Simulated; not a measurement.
# Bands, cutoff and cost in G0W0 for AlN (honeycomb bilayer)

Wanted: a G0W0 gap for AlN (honeycomb bilayer) that is converged in bands and cutoff, or an estimate of the limit.

Method: G0W0 on PBE, plane waves, PAW; PAW set soft_1.

### Step 1. The starting structure

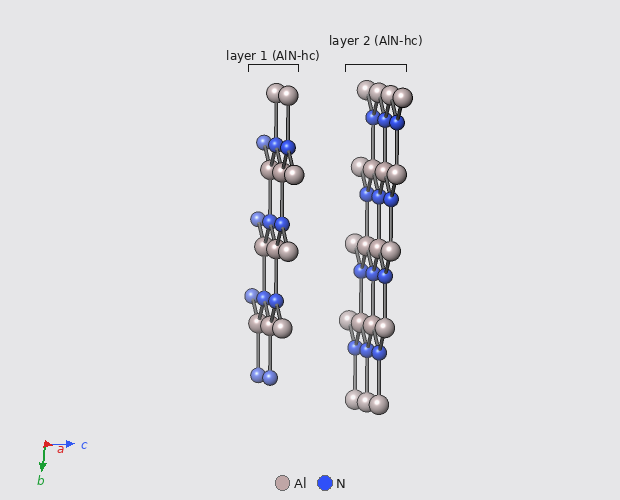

Start, viewed from the side, with the c axis across the page; aluminium light grey, nitrogen blue. 2×3×1 cells are drawn. Some periodic images of atoms are drawn too.

The cell holds 4 atoms: 2 Al and 2 N. Cell: a = 3.119 Å, b = 3.119 Å, c = 30.400 Å, α = 90.0°, β = 90.0°, γ = 120.0°. Regions: layer 1 (AlN-hc), 2 atoms (1 Al and 1 N); layer 2 (AlN-hc), 2 atoms (1 Al and 1 N). Vacuum lies along c.

Coordinates:

```cif
data_structure
_symmetry_space_group_name_H-M 'P 1'
_symmetry_Int_Tables_number 1
_cell_length_a 3.1192
_cell_length_b 3.1192
_cell_length_c 30.4000
_cell_angle_alpha 90.000
_cell_angle_beta 90.000
_cell_angle_gamma 120.000
_cell_volume 256.15
loop_
_atom_site_label
_atom_site_type_symbol
_atom_site_fract_x
_atom_site_fract_y
_atom_site_fract_z
_atom_site_occupancy
Al1 Al 0.33333 0.66667 0.44109 1
N2 N 0.66667 0.33333 0.44077 1
Al3 Al 0.33333 0.66667 0.55891 1
N4 N 0.00000 0.00000 0.55923 1
```

The structure was relaxed with PBE-D3(BJ). The runs that relaxed it are not among those shown. The Coulomb interaction is cut off across the vacuum.

### Step 2. 152 empty bands, screening to 41 eV

G0W0 replaces the xc potential by the self-energy, built once from these orbitals. Only a window of levels is corrected, while the sums run over the empty bands that the input names. This step takes PAW set soft_1 files.

Input file input.yaml:

```yaml
crystal:
  lattice:
    - [3.1192292217, 0.0, 0.0]
    - [-1.5596146108, 2.7013317462, 0.0]
    - [0.0, 0.0, 30.4]
  atoms:
    - { symbol: Al, position: [0.3333333333, 0.6666666667, 0.4410943221] }
    - { symbol: "N", position: [0.6666666667, 0.3333333333, 0.4407651206] }
    - { symbol: Al, position: [0.3333333333, 0.6666666667, 0.5589056779] }
    - { symbol: "N", position: [0.0, 0.0, 0.5592348794] }
  periodic: [true, true, false]
kpoints:
  mp_grid: { grid: [6, 6, 1] }
hamiltonian:
  xc: pbe
  pseudopotentials: { kind: paw, paw: { folder: soft_1 } }
scf:
  occupations: { method: fixed }
gw:
  n_empty_bands: 152
  ecut_chi: 41
  qp_bands: [v2, c2]
  qp_kpoints: band_edges
  screening: { model: contour_deformation }
```

Started as:

```console
$ dft run input.yaml --threads 4 --pin off --max-ram 17510MiB --backend cpu --events-out ev --progress --plain --runs-dir out
```

Numbers of over 12 decimals in the logs are rounded to 6 here.

Log:

```text
Engine: dft, aarch64-unknown-linux-gnu
Pseudopotentials: kind: paw
Pseudopotential: Al, paw, valence charge 3, recommended cutoff 420 eV (normal), soft_1/Al.paw
Pseudopotential: N, paw, valence charge 5, recommended cutoff 420 eV (normal), soft_1/N.paw
Functional definition: PBE
  parameter kappa = 0.804
  parameter beta = 0.066725
  exchange = pbe_x(kappa = kappa, mu = beta*pi^2/3)
  correlation = pbe_c(beta = beta)
Crystal: 4 atoms, lattice volume = 256.153 Å³
Basis set: ecut = 420 eV, 4973 PW (Γ)
Bands: 12, of which v1, the nominal top of the filled ones, is band 8 counted from 1 (7 counted from 0)
Symmetry: 12 space group operations
Space group: P-3m1 (ITA 164), of the structure as read, at distance tolerance 6.4e-5 Å
k-points: 7 of 36
Non-local potential: Al, projectors of the file, l = 0: 2, l = 1: 2, l = 2: 1
Non-local potential: N, projectors of the file, l = 0: 2, l = 1: 2, l = 2: 1
PAW form: soft (Blöchl's): semilocal exchange-correlation on the pseudo side does not see the compensation charge
PAW one-centre angular grid: Al, 110 points (default); XC on 64 Gauss nodes
PAW one-centre angular grid: N, 110 points (default); XC on 64 Gauss nodes
Initial density: superposition of atomic densities (neutral atoms: chi_scale 0, normalization atom)
Initial wavefunctions: pseudopotential atomic-orbital guess
Functional: x = pbe(κ = 0.804, μ = 0.219515), c = pbe(β = 0.066725)
SCF iter   1: F=—  HF=-1853.829744 eV  |F-HF|=—  |Δ(HF+E_count)|=         —  Δρ=8.40e-2  dr2=2.47e1  ethr=3.10e-3  ⟨swp⟩=7.0  Hψ=614  notcnv=0  defer=11
preconditioner: auto → none  [insulator: Δε(μ)=5.261 eV  Ē_g=13.647 eV  n_scr=16 (ndim 8)  ℏωp=9.3 eV  f_vac=0.700  ε∞_Penn≈1.5]
SCF iter   2: F=—  HF=-1848.303034 eV  |F-HF|=—  |Δ(HF+E_count)|=    5.53e0  Δρ=5.79e-2  dr2=6.62e0  ethr=3.10e-3  ⟨swp⟩=5.7  Hψ=395  notcnv=0  defer=14
SCF iter   3: F=—  HF=-1846.529143 eV  |F-HF|=—  |Δ(HF+E_count)|=    1.77e0  Δρ=1.30e-2  dr2=2.98e-1  ethr=3.10e-3  ⟨swp⟩=3.9  Hψ=271  notcnv=0  defer=14
SCF iter   4: F=—  HF=-1846.480796 eV  |F-HF|=—  |Δ(HF+E_count)|=   4.83e-2  Δρ=3.52e-3  dr2=7.13e-2  ethr=1.86e-3  ⟨swp⟩=3.6  Hψ=184  notcnv=0  defer=14
SCF iter   5: F=—  HF=-1846.463321 eV  |F-HF|=—  |Δ(HF+E_count)|=   1.75e-2  Δρ=1.71e-3  dr2=9.98e-3  ethr=4.46e-4  ⟨swp⟩=3.3  Hψ=156  notcnv=0  defer=14
SCF iter   6: F=—  HF=-1846.460785 eV  |F-HF|=—  |Δ(HF+E_count)|=   2.54e-3  Δρ=6.10e-4  dr2=1.44e-3  ethr=6.24e-5  ⟨swp⟩=2.7  Hψ=141  notcnv=0  defer=14
SCF iter   7: F=—  HF=-1846.460306 eV  |F-HF|=—  |Δ(HF+E_count)|=   4.79e-4  Δρ=5.90e-5  dr2=1.70e-5  ethr=8.98e-6  ⟨swp⟩=3.7  Hψ=174  notcnv=0  defer=14
SCF iter   8: F=—  HF=-1846.460301 eV  |F-HF|=—  |Δ(HF+E_count)|=   4.24e-6  Δρ=1.28e-5  dr2=3.63e-7  ethr=1.07e-7  ⟨swp⟩=3.3  Hψ=176  notcnv=0  defer=14
SCF iter   9: F=-1846.460301 eV  HF=-1846.460301 eV  |F-HF|=6.33e-9  |Δ(HF+E_count)|=   1.10e-7  Δρ=2.85e-6  dr2=2.59e-8  ethr=6.25e-10  ⟨swp⟩=12.0  Hψ=679  notcnv=0
SCF 1 converged in 9 iterations: F = -1846.460301 eV  dr2 = 2.59e-8
  greatest PAW one-centre occupation: 0.793 electrons in one spin orbital (limit 2), on the N atom at site 3 (counted from 0), in its partial waves of l = 0
NSCF: frozen V_eff on 7 k-points
G₀W₀ screening: q 1/7
[... further progress lines ...]
SCF converged after 9 iterations
Free energy (F): -1846.460301 eV
Harris-Foulkes:  -1846.460301 eV  (|F-HF|=6.33e-9)
Internal energy: -1846.460301 eV  (E = F + TS)
E sigma→0 (E₀):  -1846.460301 eV
Fermi energy:    -5.388494 eV
--- Per-component energies (eV) ---
  E_band       = -161.614024
  E_kinetic    = 306.600833
  E_local      = -15605.942319  (includes V_loc(G=0)·N_el)
  E_nonlocal   = 90.420721
  E_hartree    = 7652.496577
  E_xc         = -194.835786
  E_vxc        = -209.361791  (∫ρ·V_xc dr)
  E_paw        = -1195.873360  (= ΣΔE_a)
  E_vpaw       = -48.317019  (= ΣTr[D̂ρ^β])
  E_aug_tail   = 0.001758  (compensation charges beyond the density's cutoff)
  E_ewald      = 7100.671275
  E_smearing   = -0.000000  (= −TS)
  E_closure    = 0.000000  (closes the sum)
  Σ components = -1846.460301   (vs F -1846.460301, Δ=0.00e0)
--- Band table (eV; the first three rows and the last of 7) ---
  k-point 0: bands = [... 4 lower, -6.0854, -6.0854, -6.0734, -6.0734, -2.8480, -1.3551 (-1.3551°), -0.1848, 0.2174]
  k-point 1: bands = [... 4 lower, -7.3093, -6.6820, -6.2987, -6.2643, -1.9243, -0.7150 (-0.7151°), 0.2424, 0.8677]
  k-point 2: bands = [... 4 lower, -6.7375, -6.6737, -6.6186, -5.9350, -0.6658, 0.1122, 0.4627, 2.2031]
  k-point 6: bands = [... 4 lower, -8.9796, -8.9796, -5.3885, -5.3885, -0.5841, 1.5034, 2.3540, 2.9331]
  ° read free of the cell's end (the report's vacuum.weakly_bound_levels)
--- G₀W₀: contour deformation, 5 samples at zero and on the imaginary axis and 2 off it, 36 q-points, 152 empty bands' worth ---
  eigenvalues of the whole cell's RPA ε∞ on this k-mesh (on a slab, of 1 + 4πα/V) = 1.1684, 1.7452, 1.7452; static W/v taken at q = 0 is 0.695517
  bands read: the sum over 160 bands ends inside a degenerate multiplet in 2 slots, whose members it reads at an even weight; the widest, k=0: bands 160 to 161 (counted from 1) at 1/2 each
  gw.qp_kpoints: band_edges: 6 of 7 stored k-points solved, in 1 pass; an edge of the gap read off the rows below is read off those points alone
    valence top: of the k-points left out ik 4 came nearest to being solved in a further pass, in band 8 (counted from 1, as in the quasiparticle table): it holds the edge there only if its correction is more favourable than any solved in that band by at least 0.652 eV; those differ by 0.217 eV
    conduction bottom: of the k-points left out ik 4 came nearest to being solved in a further pass, in band 9 (counted from 1, as in the quasiparticle table): it holds the edge there only if its correction is more favourable than any solved in that band by at least 2.084 eV; those differ by 0.290 eV
    ik  band        ε_KS         Σx   Σc(E_QP)       V_xc       Z   E_QP_lin       E_QP  E_QP is
     0     7     -6.0734   -22.1681     3.6394   -17.8368  0.7619    -6.7744    -6.7653  root
     0     8     -6.0734   -22.1681     3.6394   -17.8368  0.7619    -6.7744    -6.7653  root
     0     9     -2.8480    -5.6761    -2.6550    -9.1473  0.8284    -2.0231    -2.0319  root
     0    10     -1.3551    -4.7565    -2.2835    -7.9591  0.8384    -0.4228    -0.4361  root
     1     7     -6.2987   -22.0781     3.6841   -17.6498  0.7597    -7.0538    -7.0429  root
     1     8     -6.2643   -22.1238     3.6780   -17.7128  0.7600    -7.0078    -6.9972  root
     1     9     -1.9243    -5.8086    -2.6007    -9.3220  0.8220    -0.9995    -1.0117  root
     1    10     -0.7150    -4.1838    -2.1433    -7.2242  0.8398     0.1959     0.1821  root
     2     7     -6.6186   -22.0592     3.7523   -17.5054  0.7565    -7.4334    -7.4200  root
     2     8     -5.9350   -18.7590     3.0796   -14.7706  0.7568    -6.8620    -6.8437  root
     2     9     -0.6658    -6.1844    -3.1644   -10.4553  0.7996     0.4634     0.4406  root
     2    10      0.1122    -4.2720    -2.7596    -8.0381  0.8205     1.1377     1.1185  root
     3     7     -5.8033   -18.9305     3.1162   -14.9163  0.7565    -6.7191    -6.7013  root
     3     8     -5.5886   -19.1006     3.0467   -15.2124  0.7591    -6.4447    -6.4300  root
     3     9     -1.0614    -4.8208    -3.1958    -8.9777  0.8092    -0.0850    -0.1004  root
     3    10      0.2253    -4.3578    -3.2265    -8.6315  0.8153     1.2924     1.2725  root
     5     7     -5.9491   -18.4734     3.0571   -14.4766  0.7563    -6.9087    -6.8888  root
     5     8     -5.5155   -19.3235     3.0687   -15.4381  0.7593    -6.3458    -6.3321  root
     5     9     -0.6146    -5.3989    -3.2490    -9.6971  0.7998     0.4548     0.4345  root
     5    10      0.7466    -4.2124    -3.1376    -8.4034  0.8081     1.8229     1.8000  root
     6     7     -5.3885   -19.4870     3.0749   -15.6194  0.7598    -6.1939    -6.1812  root
     6     8     -5.3885   -19.4870     3.0749   -15.6194  0.7598    -6.1939    -6.1812  root
     6     9     -0.5841    -4.5005    -3.4290    -8.8845  0.8013     0.3881     0.3707  root
     6    10      1.5034    -4.2831    -3.5266    -8.9233  0.7887     2.6510     2.6168  root
```

It took 13 s on 4 threads of Arm Neoverse V1, shared host; peak memory 0.77 GiB; 50 s of CPU time.

The column dr2 measures how far the density is from self-consistency, as an energy; F and HF (Harris–Foulkes) agree once it is small.

Numbers from this step:

| Quantity | Value |
| --- | --- |
| bands summed | 160 |
| plane waves in the screening matrix | 169 |
| q-points in the mesh | 36 |
| G0W0 gap on the mesh | 4.149 eV |
| k of the valence top | 0.3333, 0.3333, 0 |
| k of the conduction bottom | 0, 0, 0 |
| starting gap on the mesh | 2.540 eV |
| Z at the valence top | 0.7598 |
| Z at the conduction bottom | 0.8284 |
| least direct G0W0 gap on the computed points | 4.733 eV |

The gap on the mesh goes from 2.54 eV to 4.15 eV, a correction of +1.61 eV. Between the two edge states, bare exchange in place of the xc potential would open the gap by 7.34 eV, and correlation takes back 5.73 eV.

### Step 3. 377 empty bands, screening to 75 eV

Another rung: the empty bands reach about as high as the screening cutoff, so the two stay in balance.

input.yaml: that of step 2 with these lines changed.

```diff
@@ -18,5 +18,6 @@
   occupations: { method: fixed }
+  convergence: { dr2_threshold: 1.0e-10 }
 gw:
-  n_empty_bands: 152
-  ecut_chi: 41
+  n_empty_bands: 377
+  ecut_chi: 75.0
   qp_bands: [v2, c2]
```

Log:

```text
[...]
Crystal: 4 atoms, lattice volume = 256.153 Å³
Basis set: ecut = 420 eV, 4973 PW (Γ)
Bands: 12, of which v1, the nominal top of the filled ones, is band 8 counted from 1 (7 counted from 0)
[... 1 set-up line as in the run before ...]
[...]
k-points: 7 of 36
[...]
SCF iter   1: F=—  HF=-1853.829744 eV  |F-HF|=—  |Δ(HF+E_count)|=         —  Δρ=8.40e-2  dr2=2.47e1  ethr=3.10e-3  ⟨swp⟩=7.0  Hψ=614  notcnv=0  defer=11
[...]
SCF iter  11: F=-1846.460301 eV  HF=-1846.460301 eV  |F-HF|=1.89e-11  |Δ(HF+E_count)|=  8.80e-11  Δρ=4.00e-8  dr2=7.97e-12  ethr=1.00e-12  ⟨swp⟩=11.6  Hψ=659  notcnv=0
SCF 1 converged in 11 iterations: F = -1846.460301 eV  dr2 = 7.97e-12
[...]
NSCF: frozen V_eff on 7 k-points
G₀W₀ screening: q 1/7
[... further progress lines ...]
SCF converged after 11 iterations
Free energy (F): -1846.460301 eV
[...]
Internal energy: -1846.460301 eV  (E = F + TS)
E sigma→0 (E₀):  -1846.460301 eV
Fermi energy:    -5.388209 eV
[...]
--- Band table (eV; the first three rows and the last of 7) ---
  k-point 0: bands = [... 4 lower, -6.0851, -6.0851, -6.0731, -6.0731, -2.8478, -1.3548 (-1.3549°), -0.1846, 0.2175]
  k-point 1: bands = [... 4 lower, -7.3090, -6.6817, -6.2984, -6.2640, -1.9241, -0.7148 (-0.7149°), 0.2427, 0.8679]
  k-point 2: bands = [... 4 lower, -6.7372, -6.6734, -6.6182, -5.9347, -0.6655, 0.1124, 0.4630, 2.2033]
  k-point 6: bands = [... 4 lower, -8.9793, -8.9793, -5.3882, -5.3882, -0.5838, 1.5037, 2.3543, 2.9333]
  ° read free of the cell's end (the report's vacuum.weakly_bound_levels)
[...]
0     7     -6.0731   -22.1681     3.3601   -17.8368  0.7568    -7.0622    -7.0441  root
     0     8     -6.0731   -22.1681     3.3601   -17.8368  0.7568    -7.0622    -7.0441  root
     0     9     -2.8478    -5.6760    -2.6707    -9.1471  0.8253    -2.0393    -2.0474  root
     0    10     -1.3548    -4.7564    -2.3387    -7.9587  0.8360    -0.4799    -0.4912  root
     1     7     -6.2984   -22.0781     3.4124   -17.6498  0.7549    -7.3348    -7.3142  root
     1     8     -6.2640   -22.1238     3.4043   -17.7128  0.7552    -7.2907    -7.2707  root
     1     9     -1.9241    -5.8085    -2.6624    -9.3217  0.8193    -1.0631    -1.0733  root
     1    10     -0.7148    -4.1837    -2.2143    -7.2239  0.8380     0.1223     0.1111  root
[...]
6     7     -5.3882   -19.4870     2.8368   -15.6193  0.7521    -6.4410    -6.4190  root
     6     8     -5.3882   -19.4870     2.8368   -15.6193  0.7521    -6.4410    -6.4190  root
     6     9     -0.5838    -4.5005    -3.5501    -8.8843  0.8001     0.2626     0.2498  root
     6    10      1.5037    -4.2831    -3.6593    -8.9230  0.7862     2.5079     2.4842  root
```

It took 60 s on 4 threads; peak memory 1.8 GiB.

Numbers from this step:

| Property | Result |
| --- | --- |
| bands summed | 385 |
| plane waves in the screening matrix | 367 |
| q-points in the mesh | 36 |
| G0W0 gap on the mesh | 4.372 eV |
| k of the valence top | 0.3333, 0.3333, 0 |
| k of the conduction bottom | 0, 0, 0 |
| starting gap on the mesh | 2.540 eV |
| Z at the valence top | 0.7521 |
| Z at the conduction bottom | 0.8253 |
| least direct G0W0 gap on the computed points | 4.997 eV |

Against the run with 6×6×1 mesh, 152 empty bands, screening to 41 eV, PAW set soft_1 files, the gap moves by +0.22 eV.

### Step 4. Side by side

Times are wall times on 4 threads of Arm Neoverse V1, shared host, good to a factor of about two.

| mesh | files | frequency | bands summed | cutoff (eV) | start (eV) | G0W0 (eV) | time | host memory (GiB) |
| --- | --- | --- | --- | --- | --- | --- | --- | --- |
| 6×6×1 | PAW set soft_1 | contour deformation | 160 | 41 | 2.540 | 4.149 | 13 s | 0.77 |
| 6×6×1 | PAW set soft_1 | contour deformation | 385 | 75 | 2.540 | 4.372 | 60 s | 1.8 |

How the two edges are built up, in eV (the quasiparticle level is the starting level plus Σx plus Σc less Vxc):

| run | edge | start | Σx | Σc | Vxc | Z | QP |
| --- | --- | --- | --- | --- | --- | --- | --- |
| 160 bands | valence top | -5.39 | -19.49 | 3.07 | -15.62 | 0.76 | -6.18 |
| 160 bands | conduction bottom | -2.85 | -5.68 | -2.65 | -9.15 | 0.83 | -2.03 |
| 385 bands | valence top | -5.39 | -19.49 | 2.84 | -15.62 | 0.75 | -6.42 |
| 385 bands | conduction bottom | -2.85 | -5.68 | -2.67 | -9.15 | 0.83 | -2.05 |

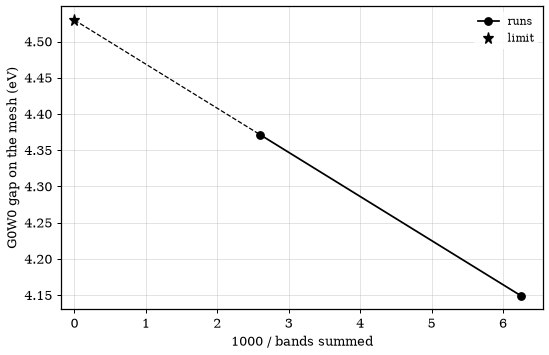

The gap against one over the number of bands; the dashed line carries the two highest rungs to the limit.

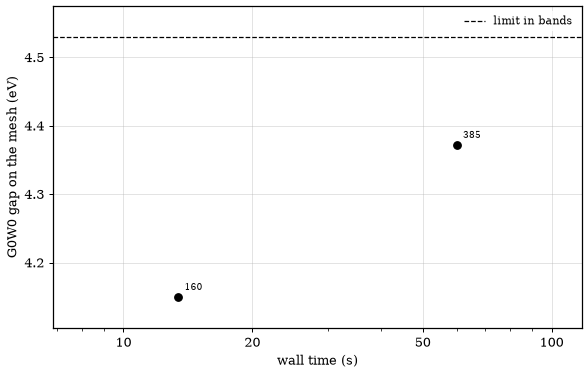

Result against wall time.

### Step 5. Summary of results

| Quantity | Value |
| --- | --- |
| 160 bands, 41 eV | 4.149 eV |
| 385 bands, 75 eV | 4.372 eV |
| estimated limit in bands and cutoff | 4.53 eV |
| mesh and start | 6×6×1, PBE |

In words: A line in one over the bands through the two rungs gives 4.53 eV, +0.16 eV from the top rung; with two points alone it is an unchecked estimate. The rungs stand 0.38 eV (160 bands) and 0.16 eV (385 bands) from it. From 160 to 385 bands the gap moves by +0.22 eV while the time grows 4.5-fold. Σc changes by −0.24 eV at the valence top and −0.02 eV at the conduction bottom, so the valence edge carries most of the change. The mesh in the plane is coarse for a sheet; gap and any exciton binding can still move on denser ones.

[Paths, hosts, dates, memory and timing lines, banners, echoed tables and standing remarks are left out of the program output.]

[Logs are printed without paths, hosts, clocks, repeated set-up lines and the standing remarks that a program may print on its own settings, such as how far it seeks lower states.]

[Runs of the session that timed out or met a known fault of the program may be left out.]

[Cells called generated may have been cut or substituted from an entry of the Crystallography Open Database or the Materials Project.]

[Hosts, paths, dates, database ids (printed as entryN), source tags and the programs' standing remarks are cut or masked in the printed files.]
